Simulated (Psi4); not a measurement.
## Frequency calculation of SiO2

System: SiO2, SMILES O=[Si]=O.
Method: HF/cc-pVTZ, RHF (Psi4 1.11).

The run did not end well. The geometry was optimised with hf/cc-pVTZ, straightened.

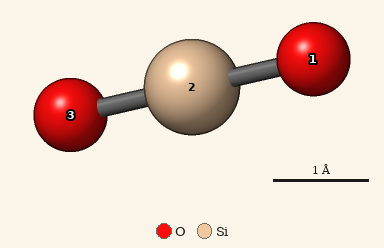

*The structure as given in the input (ball-and-stick view, seen at a tilt; atoms are numbered from 1 in the order of the input).*

Bond lengths as drawn: O–Si 1.48 Å.

**What the run reported**

| quantity | value |
| --- | --- |
| outcome | stopped at the time limit |
| hardware | 1 thread of Intel Xeon @ 2.50GHz (Skylake/Cascade Lake), 16 GiB of memory available, shared host |
| wall time | 90 s |
| peak memory | 0.61 GiB |

**What went wrong**

The run was cut off by its time limit, so the output is incomplete.

**Input (calc.py)**
```python
import psi4

psi4.set_memory(1600000000)
psi4.set_num_threads(1)
psi4.core.set_output_file('o2si.out', False)

geom = psi4.geometry("""
0 1
O      0.000000     0.000000    -1.480928
Si     0.000000     0.000000     0.000000
O      0.000000     0.000000     1.480927
symmetry c1
""")

psi4.set_options(dict(basis='cc-pVTZ', puream=True, scf_type='pk', rotational_symmetry_number=2))

E, wfn = psi4.frequency("hf", molecule=geom, return_wfn=True)
print('E =', round(E, 9))
print('wavenumbers / cm^-1:', wfn.frequencies().np.round(1))
for k in ('ZPVE', 'ENTHALPY', 'GIBBS FREE ENERGY'):
    print(f'{k}: {psi4.variable(k):.8f} Eh')
```

Launch command:
```bash
python calc.py
```

**Log**
```
gradient() will perform analytic gradient computation.

   => Loading Basis Set <=

    Name: CC-PVTZ
    Role: ORBITAL
    Keyword: BASIS

         ---------------------------------------------------------
                                   SCF
                              RHF Reference
                        1 Threads,   1525 MiB Core
         ---------------------------------------------------------

  ==> Geometry <==

    Molecular point group: c1
    Full point group: C_inf_v

    Geometry (in Angstrom), charge = 0, multiplicity = 1:

       Center              X                  Y                   Z               Mass
    ------------   -----------------  -----------------  -----------------  -----------------
         O            0.000000000000     0.000000000000    -1.480927733270    15.994914619570
         SI           0.000000000000     0.000000000000     0.000000266730    27.976926534650
         O            0.000000000000     0.000000000000     1.480927266730    15.994914619570

  Running in c1 symmetry.

  Rotational constants: A = ************  B =      0.24028  C =      0.24028 [cm^-1]
  Rotational constants: A = ************  B =   7203.40249  C =   7203.40249 [MHz]
  Nuclear repulsion =   91.476028321125455

  Charge       = 0
  Multiplicity = 1
  Electrons    = 30
  Nalpha       = 15
  Nbeta        = 15

  ==> Algorithm <==

  SCF Algorithm Type is PK.
  DIIS enabled.
  MOM disabled.
  Fractional occupation disabled.
  Guess Type is SAD.
  Energy threshold   = 1.00e-08
  Density threshold  = 1.00e-08
  Integral threshold = 1.00e-12

  ==> Primary Basis <==

  Basis Set: CC-PVTZ
    Blend: CC-PVTZ
    Number of shells: 32
    Number of basis functions: 94
    Number of Cartesian functions: 109
    Spherical Harmonics?: true
    Max angular momentum: 3

  ==> Integral Setup <==

  Using in-core PK algorithm.
   Calculation information:
      Number of atoms:                   3
      Number of AO shells:              32
      Number of primitives:            112
      Number of atomic orbitals:       109
      Number of basis functions:        94

      Integral cutoff                 1.00e-12
      Number of threads:                 1

  Performing in-core PK
  Using 19940690 doubles for integral storage.
  We computed 133814 shell quartets total.
  Whereas there are 139656 unique shell quartets.

  ==> DiskJK: Disk-Based J/K Matrices <==

    J tasked:                  Yes
    K tasked:                  Yes
    wK tasked:                  No
    Memory [MiB]:             1144
    Schwarz Cutoff:          1E-12

  Minimum eigenvalue in the overlap matrix is 2.8124920213E-03.
  Reciprocal condition number of the overlap matrix is 7.0184206518E-04.
    Using symmetric orthogonalization.

  ==> Pre-Iterations <==

  SCF Guess: Superposition of Atomic Densities via on-the-fly atomic UHF (no occupation information).

   -------------------------
    Irrep   Nso     Nmo
   -------------------------
     A         94      94
   -------------------------
    Total      94      94
   -------------------------

  ==> Iterations <==

                        Total Energy        Delta E     RMS |[F,P]|

   @RHF iter SAD:  -437.60539248095182   -4.37605e+02   0.00000e+00
   @RHF iter   1:  -438.49674821124722   -8.91356e-01   8.09101e-03 DIIS/ADIIS
   @RHF iter   2:  -438.55248221471749   -5.57340e-02   7.40444e-03 DIIS/ADIIS
   @RHF iter   3:  -438.72045134858269   -1.67969e-01   2.18677e-04 DIIS/ADIIS
   @RHF iter   4:  -438.72069282060772   -2.41472e-04   4.97837e-05 DIIS
   @RHF iter   5:  -438.72070683878519   -1.40182e-05   8.76490e-06 DIIS
   @RHF iter   6:  -438.72070746790655   -6.29121e-07   1.77050e-06 DIIS
   @RHF iter   7:  -438.72070750963417   -4.17276e-08   5.42543e-07 DIIS
   @RHF iter   8:  -438.72070751444949   -4.81532e-09   1.75093e-07 DIIS
   @RHF iter   9:  -438.72070751494846   -4.98972e-10   4.36996e-08 DIIS
   @RHF iter  10:  -438.72070751496949   -2.10321e-11   8.91622e-09 DIIS
  Energy and wave function converged.

  ==> Post-Iterations <==

    Orbital Energies [Eh]
    ---------------------

    Doubly Occupied:

       1A    -68.862838     2A    -20.575081     3A    -20.575064
       4A     -6.216085     5A     -4.322394     6A     -4.322394
       7A     -4.320658     8A     -1.330691     9A     -1.301880
      10A     -0.649607    11A     -0.570129    12A     -0.554174
      13A     -0.554174    14A     -0.510043    15A     -0.510043

    Virtual:

      16A      0.011453    17A      0.106041    18A      0.106041
      19A      0.239897    20A      0.317109    21A      0.317109
      22A      0.327982    23A      0.357746    24A      0.357746
      25A      0.580358    26A      0.580358    27A      0.614367
      28A      0.707646    29A      0.859767    30A      0.862374
      31A      0.862374    32A      0.876058    33A      0.876058
      34A      0.946793    35A      1.083868    36A      1.083868
      37A      1.119584    38A      1.119584    39A      1.139465
      40A      1.139465    41A      1.235611    42A      1.235611
      43A      1.365742    44A      1.450347    45A      1.495201
      46A      1.495201    47A      1.791340    48A      1.806459
      49A      1.806459    50A      2.079006    51A      2.079006
      52A      2.223385    53A      2.336071    54A      2.336071
      55A      2.355510    56A      2.377376    57A      2.377376
      58A      2.657652    59A      2.794144    60A      2.794144
      61A      3.303768    62A      3.687783    63A      4.230953
      64A      4.230953    65A      4.538887    66A      4.538887
      67A      5.129230    68A      5.360249    69A      5.560960
      70A      5.560960    71A      5.567361    72A      5.567361
      73A      5.584195    74A      5.584195    75A      5.661499
      76A      5.661499    77A      5.679648    78A      5.679648
      79A      5.775619    80A      5.775619    81A      5.966542
      82A      6.034255    83A      6.766617    84A      6.766617
      85A      6.879595    86A      6.879595    87A      7.140007
      88A      7.140007    89A      7.316427    90A      7.405173
      91A      7.405173    92A      7.461382    93A      9.536663
      94A     11.532232

    Final Occupation by Irrep:
              A
    DOCC [    15 ]
    NA   [    15 ]
    NB   [    15 ]

  @RHF Final Energy:  -438.72070751496949

   => Energetics <=

    Nuclear Repulsion Energy =             91.4760283211254546
    One-Electron Energy =                -790.0429612368927792
    Two-Electron Energy =                 259.8462254007978345
    Total Energy =                       -438.7207075149694901

Computation Completed

Properties will be evaluated at   0.000000,   0.000000,   0.000000 [a0]

Properties computed using the SCF density matrix

 Multipole Moments:

 ------------------------------------------------------------------------------------
     Multipole            Electronic (a.u.)      Nuclear  (a.u.)        Total (a.u.)
 ------------------------------------------------------------------------------------

 L = 1.  Multiply by 2.5417464519 to convert [e a0] to [Debye]
 Dipole X            :          0.0000000            0.0000000            0.0000000
 Dipole Y            :         -0.0000000            0.0000000           -0.0000000
 Dipole Z            :          0.0000023            0.0000000            0.0000023
 Magnitude           :                                                    0.0000023

 ------------------------------------------------------------------------------------

	total time  =          4 seconds =       0.07 minutes

         ------------------------------------------------------------
                                   SCF GRAD
         ------------------------------------------------------------

  ==> Geometry <==

    Molecular point group: c1
    Full point group: C_inf_v

    Geometry (in Angstrom), charge = 0, multiplicity = 1:

       Center              X                  Y                   Z               Mass
    ------------   -----------------  -----------------  -----------------  -----------------
         O            0.000000000000     0.000000000000    -1.480927733270    15.994914619570
         SI           0.000000000000     0.000000000000     0.000000266730    27.976926534650
         O            0.000000000000     0.000000000000     1.480927266730    15.994914619570

  Nuclear repulsion =   91.476028321125455

  ==> Basis Set <==

  Basis Set: CC-PVTZ
    Blend: CC-PVTZ
    Number of shells: 32
    Number of basis functions: 94
    Number of Cartesian functions: 109
    Spherical Harmonics?: true
    Max angular momentum: 3

  ==> DirectJKGrad: Integral-Direct SCF Gradients <==

    Gradient:                    1
    J tasked:                  Yes
    K tasked:                  Yes
    wK tasked:                  No
    Integrals threads:           1
    Schwarz Cutoff:          1E-12

  -Total Gradient:
     Atom            X                  Y                   Z
    ------   -----------------  -----------------  -----------------
       1        0.000000000000    -0.000000000000     0.000000669572
       2       -0.000000000000    -0.000000000000     0.000001225538
       3        0.000000000000     0.000000000000    -0.000001895111

	total time  =         13 seconds =       0.22 minutes

  Based on options and gradient (rms=7.85E-07), recommend projecting translations and projecting rotations.
hessian() will perform analytic frequency computation.

   => Loading Basis Set <=

    Name: CC-PVTZ
    Role: ORBITAL
    Keyword: BASIS

         ---------------------------------------------------------
                                   SCF
                              RHF Reference
                        1 Threads,   1525 MiB Core
         ---------------------------------------------------------

  ==> Geometry <==

    Molecular point group: c1
    Full point group: C_inf_v

    Geometry (in Angstrom), charge = 0, multiplicity = 1:

       Center              X                  Y                   Z               Mass
    ------------   -----------------  -----------------  -----------------  -----------------
         O            0.000000000000     0.000000000000    -1.480927733270    15.994914619570
         SI           0.000000000000     0.000000000000     0.000000266730    27.976926534650
         O            0.000000000000     0.000000000000     1.480927266730    15.994914619570

  Running in c1 symmetry.

  Rotational constants: A = ************  B =      0.24028  C =      0.24028 [cm^-1]
  Rotational constants: A = ************  B =   7203.40249  C =   7203.40249 [MHz]
  Nuclear repulsion =   91.476028321125455

  Charge       = 0
  Multiplicity = 1
  Electrons    = 30
  Nalpha       = 15
  Nbeta        = 15

  ==> Algorithm <==

  SCF Algorithm Type is PK.
  DIIS enabled.
  MOM disabled.
  Fractional occupation disabled.
  Guess Type is SAD.
  Energy threshold   = 1.00e-08
  Density threshold  = 1.00e-08
  Integral threshold = 1.00e-12

  ==> Primary Basis <==

  Basis Set: CC-PVTZ
    Blend: CC-PVTZ
    Number of shells: 32
    Number of basis functions: 94
    Number of Cartesian functions: 109
    Spherical Harmonics?: true
    Max angular momentum: 3

  ==> Integral Setup <==

  Using in-core PK algorithm.
   Calculation information:
      Number of atoms:                   3
      Number of AO shells:              32
      Number of primitives:            112
      Number of atomic orbitals:       109
      Number of basis functions:        94

      Integral cutoff                 1.00e-12
      Number of threads:                 1

  Performing in-core PK
  Using 19940690 doubles for integral storage.
  We computed 133814 shell quartets total.
  Whereas there are 139656 unique shell quartets.

  ==> DiskJK: Disk-Based J/K Matrices <==

    J tasked:                  Yes
    K tasked:                  Yes
    wK tasked:                  No
    Memory [MiB]:             1144
    Schwarz Cutoff:          1E-12

  Minimum eigenvalue in the overlap matrix is 2.8124920213E-03.
  Reciprocal condition number of the overlap matrix is 7.0184206518E-04.
    Using symmetric orthogonalization.

  ==> Pre-Iterations <==

  SCF Guess: Superposition of Atomic Densities via on-the-fly atomic UHF (no occupation information).

   -------------------------
    Irrep   Nso     Nmo
   -------------------------
     A         94      94
   -------------------------
    Total      94      94
   -------------------------

  ==> Iterations <==

                        Total Energy        Delta E     RMS |[F,P]|

   @RHF iter SAD:  -437.60539248095182   -4.37605e+02   0.00000e+00
   @RHF iter   1:  -438.49674821124722   -8.91356e-01   8.09101e-03 DIIS/ADIIS
   @RHF iter   2:  -438.55248221471749   -5.57340e-02   7.40444e-03 DIIS/ADIIS
   @RHF iter   3:  -438.72045134858269   -1.67969e-01   2.18677e-04 DIIS/ADIIS
   @RHF iter   4:  -438.72069282060772   -2.41472e-04   4.97837e-05 DIIS
   @RHF iter   5:  -438.72070683878519   -1.40182e-05   8.76490e-06 DIIS
   @RHF iter   6:  -438.72070746790655   -6.29121e-07   1.77050e-06 DIIS
   @RHF iter   7:  -438.72070750963417   -4.17276e-08   5.42543e-07 DIIS
   @RHF iter   8:  -438.72070751444949   -4.81532e-09   1.75093e-07 DIIS
   @RHF iter   9:  -438.72070751494846   -4.98972e-10   4.36996e-08 DIIS
   @RHF iter  10:  -438.72070751496949   -2.10321e-11   8.91622e-09 DIIS
  Energy and wave function converged.

  ==> Post-Iterations <==

    Orbital Energies [Eh]
    ---------------------

    Doubly Occupied:

       1A    -68.862838     2A    -20.575081     3A    -20.575064
       4A     -6.216085     5A     -4.322394     6A     -4.322394
       7A     -4.320658     8A     -1.330691     9A     -1.301880
      10A     -0.649607    11A     -0.570129    12A     -0.554174
      13A     -0.554174    14A     -0.510043    15A     -0.510043

    Virtual:

      16A      0.011453    17A      0.106041    18A      0.106041
      19A      0.239897    20A      0.317109    21A      0.317109
      22A      0.327982    23A      0.357746    24A      0.357746
      25A      0.580358    26A      0.580358    27A      0.614367
      28A      0.707646    29A      0.859767    30A      0.862374
      31A      0.862374    32A      0.876058    33A      0.876058
      34A      0.946793    35A      1.083868    36A      1.083868
      37A      1.119584    38A      1.119584    39A      1.139465
      40A      1.139465    41A      1.235611    42A      1.235611
      43A      1.365742    44A      1.450347    45A      1.495201
      46A      1.495201    47A      1.791340    48A      1.806459
      49A      1.806459    50A      2.079006    51A      2.079006
      52A      2.223385    53A      2.336071    54A      2.336071
      55A      2.355510    56A      2.377376    57A      2.377376
      58A      2.657652    59A      2.794144    60A      2.794144
      61A      3.303768    62A      3.687783    63A      4.230953
      64A      4.230953    65A      4.538887    66A      4.538887
      67A      5.129230    68A      5.360249    69A      5.560960
      70A      5.560960    71A      5.567361    72A      5.567361
      73A      5.584195    74A      5.584195    75A      5.661499
      76A      5.661499    77A      5.679648    78A      5.679648
      79A      5.775619    80A      5.775619    81A      5.966542
      82A      6.034255    83A      6.766617    84A      6.766617
      85A      6.879595    86A      6.879595    87A      7.140007
      88A      7.140007    89A      7.316427    90A      7.405173
      91A      7.405173    92A      7.461382    93A      9.536663
      94A     11.532232

    Final Occupation by Irrep:
              A
    DOCC [    15 ]
    NA   [    15 ]
    NB   [    15 ]

  @RHF Final Energy:  -438.72070751496949

   => Energetics <=

    Nuclear Repulsion Energy =             91.4760283211254546
    One-Electron Energy =                -790.0429612368927792
    Two-Electron Energy =                 259.8462254007978345
    Total Energy =                       -438.7207075149694901

Computation Completed

Properties will be evaluated at   0.000000,   0.000000,   0.000000 [a0]

Properties computed using the SCF density matrix

 Multipole Moments:

 ------------------------------------------------------------------------------------
     Multipole            Electronic (a.u.)      Nuclear  (a.u.)        Total (a.u.)
 ------------------------------------------------------------------------------------

 L = 1.  Multiply by 2.5417464519 to convert [e a0] to [Debye]
 Dipole X            :          0.0000000            0.0000000            0.0000000
 Dipole Y            :         -0.0000000            0.0000000           -0.0000000
 Dipole Z            :          0.0000023            0.0000000            0.0000023
 Magnitude           :                                                    0.0000023

 ------------------------------------------------------------------------------------

	total time  =          5 seconds =       0.08 minutes

         ------------------------------------------------------------
                                   SCF HESS
         ------------------------------------------------------------

  ==> Geometry <==

    Molecular point group: c1
    Full point group: C_inf_v

    Geometry (in Angstrom), charge = 0, multiplicity = 1:

       Center              X                  Y                   Z               Mass
    ------------   -----------------  -----------------  -----------------  -----------------
         O            0.000000000000     0.000000000000    -1.480927733270    15.994914619570
         SI           0.000000000000     0.000000000000     0.000000266730    27.976926534650
         O            0.000000000000     0.000000000000     1.480927266730    15.994914619570

  Nuclear repulsion =   91.476028321125455

  ==> Basis Set <==

  Basis Set: CC-PVTZ
    Blend: CC-PVTZ
    Number of shells: 32
    Number of basis functions: 94
    Number of Cartesian functions: 109
    Spherical Harmonics?: true
    Max angular momentum: 3

  ==> DirectJKGrad: Integral-Direct SCF Gradients <==

    Gradient:                    2
    J tasked:                  Yes
    K tasked:                  Yes
    wK tasked:                  No
    Integrals threads:           1
    Schwarz Cutoff:          1E-12
```
